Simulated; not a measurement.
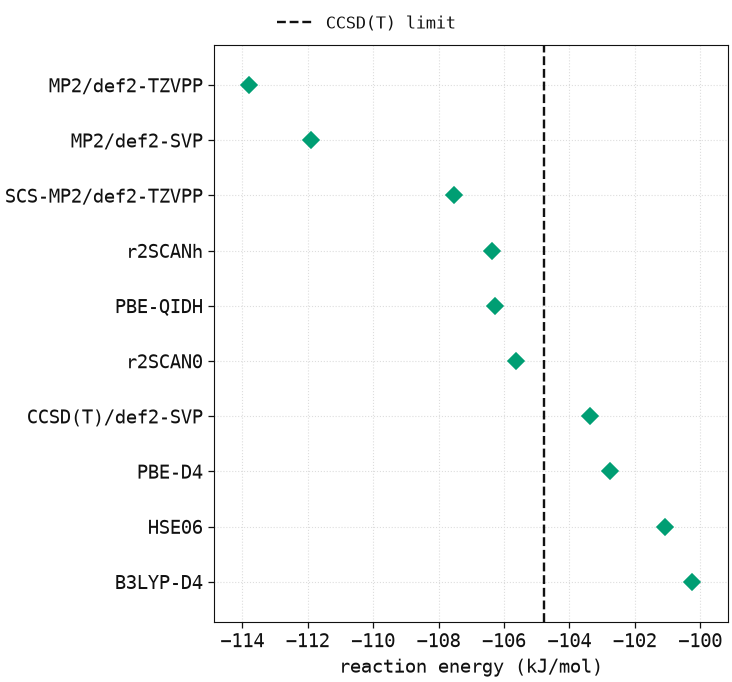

Electronic reaction energy of B₂H₂ClF (FBBCl) + CH₄Se (C[SeH]) → CH₄BFSe (C[Se]BF) + BH₂Cl (BCl) (SMILES in brackets) at several levels (functionals in def2-TZVPP unless a basis is named), isolated molecules at PBE0-D4 triple-zeta geometries, minima by their frequencies, no zero-point or thermal terms. The line is frozen-core CCSD(T) at the basis limit (MP2 extrapolated from triple and quadruple zeta, plus CCSD(T) less MP2 in a smaller set). PBE-QIDH holds a correlation term that converges slowly with the basis, so part of the distance to the limit is basis error. No dispersion term is added to r2SCANh, PBE-QIDH, r2SCAN0 and HSE06. The distance of MP2/def2-TZVPP, MP2/def2-SVP, SCS-MP2/def2-TZVPP and CCSD(T)/def2-SVP to the limit includes basis error.

Q: Which level comes closest to the line (CCSD(T) limit), and which misses most?

A: Closest r2SCAN0 (−105.6 kJ/mol), against −104.8 kJ/mol; farthest MP2/def2-TZVPP (−113.8 kJ/mol).

Q: What do zero-point energy and temperature add?

A: Zero-point change 3.9 kJ/mol; at 298.15 K and 1 bar the CCSD(T) limit plus thermal terms gives an enthalpy of reaction of −101.1 and a free energy of −96.9 kJ/mol (harmonic PBE0-D4 modes, ideal gas).

Known limits of this run: no scalar relativity up to krypton; outer-core shells are correlated without core-valence functions, which makes the correlated values less sure; one conformer of each flexible molecule.
